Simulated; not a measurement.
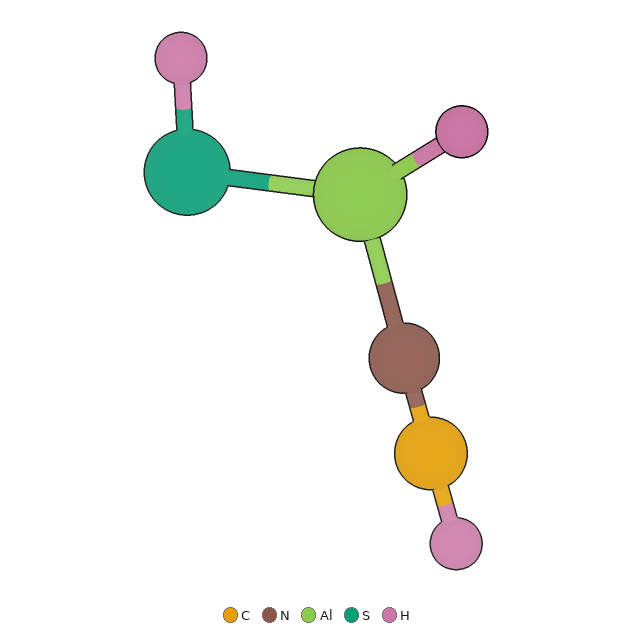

State: charge +1, singlet. The geometry was computed by an optimisation with PBE0-D4/def2-TZVP. No frequency run is at hand to confirm it as a minimum. Level of theory: RKS PBE-D4/def2-TZVPP.

What is the dispersion correction?

−12.0 kJ/mol.

A run of the PBE-D4/def2-TZVPP calculation behind this (7 atoms in its input) took 1.8 s of wall time on 2 threads of Arm Neoverse V2. The host was shared with other jobs. The program was a development build.
